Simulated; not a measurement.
# Geometry relaxation, with input and output: InNH$_{3}$ (charge +1)

System: InNH$_{3}$, charge +1.
Method: HF/3-21G, UHF.

The geometry was optimised with HF/3-21G. Figures and captions count atoms from 1; the log counts them from 0 in places.

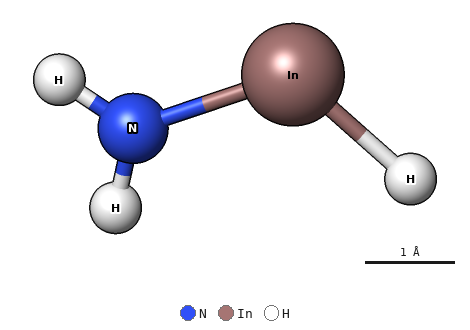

Fig. 1: The starting structure (ball-and-stick view, seen at a tilt). Sticks mark near contacts. Bond lengths as drawn: H–In 1.80 Å, H–N 1.00 Å and In–N 2.01 Å.

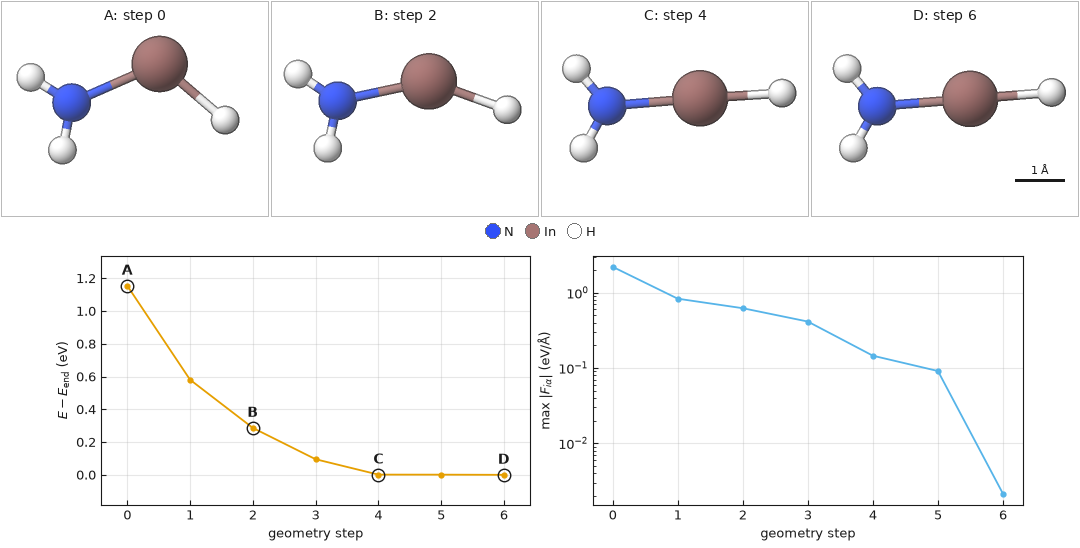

Fig. 2: Frames of the relaxation (ball-and-stick view, seen at a tilt) above the curves, on which the letters mark them (the first geometry is step 0 here and step 1 in the log).

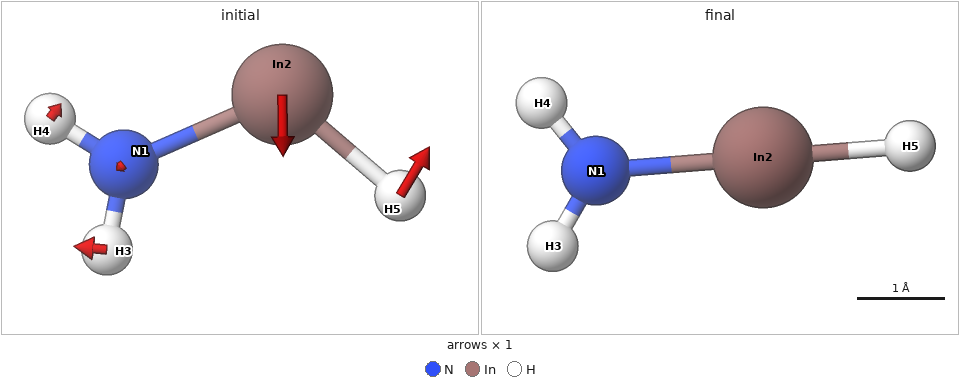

Fig. 3: Before (left) and after (right) the relaxation, at one scale (ball-and-stick view, seen at a tilt). The red arrows give the displacements, at true length. Over 6 geometry steps the energy falls by 1.155 eV. The largest force component goes from 2.2 to 0.0021 eV/Å. The atom that moves furthest after the best rigid fit is In2 (0.73 Å). By element the largest moves are In 0.73 Å, H 0.67 Å, N 0.12 Å. Among the contacts that change: In2–H5 1.797 → 1.707 Å, N1–In2 2.005 → 1.942 Å. Among the angles that change: N1–In2–H5 115.8° → 180.0°. (Atoms are counted from 1 in the order of the input.)

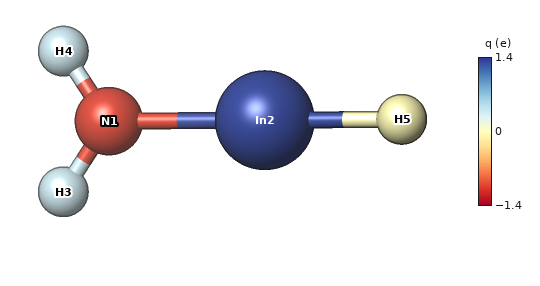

Fig. 4: Mulliken charges, as the colour of each atom (ball-and-stick view, seen at a tilt; atoms are numbered from 1 in the order of the input). By element: N −1.05, In +1.31 and H −0.03 to +0.38 e.

These pictures come from the run below.

**The input**
```yaml
crystal:
  periodic: [false, false, false]
  atoms:
    - symbol: "N"
      position_ang: [-0.178826, -0.770772, 0.165669]
    - symbol: In
      position_ang: [0.817796, 0.959541, 0.351829]
    - symbol: H
      position_ang: [-0.907687, -0.943250, -0.504336]
    - symbol: H
      position_ang: [-0.018934, -1.585401, 0.729407]
    - symbol: H
      position_ang: [0.337551, 2.265982, -0.784069]
basis:
  gaussian: {orbitals: 3-21G.json}
total_charge: 1
magnetization: {spin_polarized: true, initial_magnetization: 0}
hamiltonian: {xc: hf}
relax: {}
```

Command:
```bash
dft run input.yaml --threads 1 --pin off --max-ram 3480MiB --events-out events.jsonl --progress --plain --runs-dir runs
```

**What the program printed**
```
The last accepted step is kept in runs//last_step.txt (removed where the run ends without a failure and the disk answers)
Functional definition: HF
  name "HF"
  exchange = exact_x
  correlation = 0
643 factors; integrals over basis functions are off by at most 2.9e-4 eV
mean field evaluation 1: about -157020.5894 eV, gradient 4.3e1 eV
mean field evaluation 2: about -157020.5953 eV, gradient 4.3e1 eV
mean field evaluation 4: about -157028.3511 eV, gradient 3.3e0 eV
mean field evaluation 8: about -157028.4342 eV, gradient 2.6e-4 eV
mean field evaluation 16: about -157028.2712 eV, gradient 1.2e0 eV
mean field evaluation 32: about -157019.2562 eV, gradient 1.6e1 eV
mean field evaluation 64: about -157023.4431 eV, gradient 3.9e0 eV
mean field -157028.43394706 eV, -5770.6885098590 hartree, gradient 1.1e-5 eV, S^2 0.000000; 1 other end points of the search recorded, 0 dependent functions left out
the calculation of the forces begins
reference -157028.43394706 eV, -5770.6885098590 hartree; 29, 29 occupied and 19, 19 virtual orbitals, 643 factors
relax step   1: F+E_penalty+E_count = -157028.43394706 eV  Δ(F+E_penalty+E_count) = +0.000e0 eV  max|allowed force component| = 2.211e0 eV/Å  Δτ_max = 0.0000 Å  (128 SCF iters, accepted)
these checks for a lower state are left out or cut short: starts, cluster_reference, orbital_swaps, neighbouring_geometries, increment
643 factors; integrals over basis functions are off by at most 2.9e-4 eV
mean field -157029.00778255 eV, -5770.7095979244 hartree, gradient 2.3e-5 eV, S^2 0.000000; 1 other end points of the search recorded, 0 dependent functions left out
the calculation of the forces begins
reference -157029.00778255 eV, -5770.7095979244 hartree; 29, 29 occupied and 19, 19 virtual orbitals, 643 factors
relax step   2: F+E_penalty+E_count = -157029.00778255 eV  Δ(F+E_penalty+E_count) = -5.738e-1 eV  max|allowed force component| = 8.340e-1 eV/Å  Δτ_max = 0.1999 Å  (58 SCF iters, accepted)
these checks for a lower state are left out or cut short: starts, cluster_reference, orbital_swaps, neighbouring_geometries, increment
643 factors; integrals over basis functions are off by at most 2.9e-4 eV
mean field evaluation 96: about -157029.3020 eV, gradient 7.4e-6 eV
mean field -157029.30197180 eV, -5770.7204091798 hartree, gradient 2.2e-5 eV, S^2 0.000000; 0 other end points of the search recorded, 0 dependent functions left out
the calculation of the forces begins
reference -157029.30197180 eV, -5770.7204091798 hartree; 29, 29 occupied and 19, 19 virtual orbitals, 643 factors
relax step   3: F+E_penalty+E_count = -157029.30197180 eV  Δ(F+E_penalty+E_count) = -2.942e-1 eV  max|allowed force component| = 6.231e-1 eV/Å  Δτ_max = 0.1965 Å  (30 SCF iters, accepted)
these checks for a lower state are left out or cut short: starts, cluster_reference, orbital_swaps, neighbouring_geometries, increment
643 factors; integrals over basis functions are off by at most 2.9e-4 eV
mean field -157029.49325492 eV, -5770.7274387050 hartree, gradient 2.2e-5 eV, S^2 0.000000; 0 other end points of the search recorded, 0 dependent functions left out
the calculation of the forces begins
reference -157029.49325492 eV, -5770.7274387050 hartree; 29, 29 occupied and 19, 19 virtual orbitals, 643 factors
relax step   4: F+E_penalty+E_count = -157029.49325492 eV  Δ(F+E_penalty+E_count) = -1.913e-1 eV  max|allowed force component| = 4.142e-1 eV/Å  Δτ_max = 0.1973 Å  (30 SCF iters, accepted)
these checks for a lower state are left out or cut short: starts, cluster_reference, orbital_swaps, neighbouring_geometries, increment
643 factors; integrals over basis functions are off by at most 2.9e-4 eV
mean field -157029.58723437 eV, -5770.7308923859 hartree, gradient 2.2e-5 eV, S^2 0.000000; 0 other end points of the search recorded, 0 dependent functions left out
the calculation of the forces begins
reference -157029.58723437 eV, -5770.7308923859 hartree; 29, 29 occupied and 19, 19 virtual orbitals, 643 factors
relax step   5: F+E_penalty+E_count = -157029.58723437 eV  Δ(F+E_penalty+E_count) = -9.398e-2 eV  max|allowed force component| = 1.456e-1 eV/Å  Δτ_max = 0.1715 Å  (29 SCF iters, accepted)
these checks for a lower state are left out or cut short: starts, cluster_reference, orbital_swaps, neighbouring_geometries, increment
643 factors; integrals over basis functions are off by at most 3.0e-4 eV
mean field -157029.58749796 eV, -5770.7309020727 hartree, gradient 2.5e-5 eV, S^2 0.000000; 0 other end points of the search recorded, 0 dependent functions left out
the calculation of the forces begins
reference -157029.58749796 eV, -5770.7309020727 hartree; 29, 29 occupied and 19, 19 virtual orbitals, 643 factors
relax step   6: F+E_penalty+E_count = -157029.58749796 eV  Δ(F+E_penalty+E_count) = -2.636e-4 eV  max|allowed force component| = 9.116e-2 eV/Å  Δτ_max = 0.0177 Å  (25 SCF iters, accepted)
these checks for a lower state are left out or cut short: starts, cluster_reference, orbital_swaps, neighbouring_geometries, increment
643 factors; integrals over basis functions are off by at most 3.0e-4 eV
mean field -157029.58855874 eV, -5770.7309410557 hartree, gradient 2.4e-5 eV, S^2 0.000000; 0 other end points of the search recorded, 0 dependent functions left out
the calculation of the forces begins
reference -157029.58855874 eV, -5770.7309410557 hartree; 29, 29 occupied and 19, 19 virtual orbitals, 643 factors
relax step   7: F+E_penalty+E_count = -157029.58855874 eV  Δ(F+E_penalty+E_count) = -1.061e-3 eV  max|allowed force component| = 2.130e-3 eV/Å  Δτ_max = 0.0146 Å  (26 SCF iters, accepted)
643 factors; integrals over basis functions are off by at most 3.0e-4 eV
mean field evaluation 128: about -157029.5887 eV, gradient 6.5e-4 eV
mean field -157029.58855874 eV, -5770.7309410557 hartree, gradient 2.4e-5 eV, S^2 0.000000; 1 other end points of the search recorded, 0 dependent functions left out
the calculation of the forces begins
reference -157029.58855874 eV, -5770.7309410557 hartree; 29, 29 occupied and 19, 19 virtual orbitals, 643 factors
Total energy: -157029.58855874 eV, -5770.7309410557 hartree
Atom 0 at    -0.247816    -0.855533     0.136347 Å, force     0.000320     0.000035    -0.002130 eV/Å
Atom 1 at     0.313501     0.977161    -0.178542 Å, force     0.000674     0.000413    -0.000136 eV/Å
Atom 2 at    -0.969658    -1.325301    -0.382164 Å, force     0.000196     0.000456     0.001166 eV/Å
Atom 3 at     0.146531    -1.457422     0.838310 Å, force    -0.000507    -0.000256     0.000786 eV/Å
Atom 4 at     0.807343     2.587195    -0.455450 Å, force    -0.000684    -0.000647     0.000314 eV/Å
Dipole moment:     0.006050     0.019464    -0.003538 e Å
```

**Trajectory as extended XYZ (Å, eV, eV/Å), 7 frames, from step=1 to step=7**
```
5
Properties=species:S:1:pos:R:3:forces:R:3 step=1 energy=-157028.43395
N    -0.1788   -0.7708    0.1657    1.4167   0.3702   1.2861
In    0.8178    0.9595    0.3518   -2.2108  -0.7470  -1.9238
H    -0.9077   -0.9433   -0.5043   -0.0281   0.3952  -0.2221
H    -0.0189   -1.5854    0.7294   -0.0849  -0.1260  -0.0265
H     0.3376    2.2660   -0.7841    0.9069   0.1075   0.8864
5
Properties=species:S:1:pos:R:3:forces:R:3 step=2 energy=-157029.00778
N    -0.1622   -0.8032    0.1988    0.2587  -0.2607   0.3955
In    0.6766    0.9491    0.2107   -0.8340  -0.2037  -0.7640
H    -0.8911   -0.9516   -0.4831    0.0079  -0.0846   0.0495
H    -0.0073   -1.6185    0.7576    0.0185  -0.0800   0.0582
H     0.4339    2.3503   -0.7256    0.5489   0.6290   0.2609
5
Properties=species:S:1:pos:R:3:forces:R:3 step=3 energy=-157029.30197
N    -0.1713   -0.8492    0.2119   -0.0373   0.2188  -0.1455
In    0.5637    0.9480    0.0944   -0.4818   0.2542  -0.6231
H    -0.9054   -1.0348   -0.4573    0.0193  -0.2791   0.1564
H     0.0145   -1.6418    0.7915    0.1309  -0.0214   0.1460
H     0.5485    2.5039   -0.6820    0.3688  -0.1725   0.4662
5
Properties=species:S:1:pos:R:3:forces:R:3 step=4 energy=-157029.49326
N    -0.1931   -0.8663    0.1976   -0.3744   0.0555  -0.4142
In    0.4301    0.9608   -0.0502   -0.0375   0.2553  -0.1637
H    -0.9368   -1.1553   -0.4308    0.2407  -0.2215   0.3572
H     0.0683   -1.6048    0.8292    0.0873   0.2579  -0.0359
H     0.6814    2.5917   -0.5873    0.0839  -0.3472   0.2566
5
Properties=species:S:1:pos:R:3:forces:R:3 step=5 energy=-157029.58723
N    -0.2433   -0.8569    0.1387   -0.0209  -0.1456   0.0647
In    0.3231    0.9758   -0.1696    0.0177   0.0953  -0.0284
H    -0.9700   -1.3173   -0.3852    0.0617   0.0404   0.0377
H     0.1403   -1.4716    0.8403   -0.0372   0.1240  -0.1058
H     0.7998    2.5961   -0.4658   -0.0214  -0.1141   0.0318
5
Properties=species:S:1:pos:R:3:forces:R:3 step=6 energy=-157029.58750
N    -0.2569   -0.8507    0.1468    0.0291  -0.0240  -0.0912
In    0.3070    0.9795   -0.1762    0.0145   0.0117   0.0133
H    -0.9632   -1.3276   -0.3863   -0.0348   0.0121   0.0153
H     0.1510   -1.4608    0.8326    0.0044   0.0039   0.0586
H     0.8120    2.5857   -0.4584   -0.0131  -0.0038   0.0039
5
Properties=species:S:1:pos:R:3:forces:R:3 step=7 energy=-157029.58856
N    -0.2478   -0.8555    0.1363    0.0003   0.0000  -0.0021
In    0.3135    0.9772   -0.1785    0.0007   0.0004  -0.0001
H    -0.9697   -1.3253   -0.3822    0.0002   0.0005   0.0012
H     0.1465   -1.4574    0.8383   -0.0005  -0.0003   0.0008
H     0.8073    2.5872   -0.4555   -0.0007  -0.0006   0.0003
```

**Key numbers**

| quantity | value |
| --- | --- |
| outcome | converged |
| total energy | −5770.730941 hartree |
| basis functions | 48 |
| largest force | 0.002 eV/Å |
| SCF solution under orbital rotations | stable |
| hardware | 1 thread of Intel Xeon (Sapphire Rapids), 64 GiB of memory available, shared host |
| wall time | 9 s |
| peak memory | 0.14 GiB |
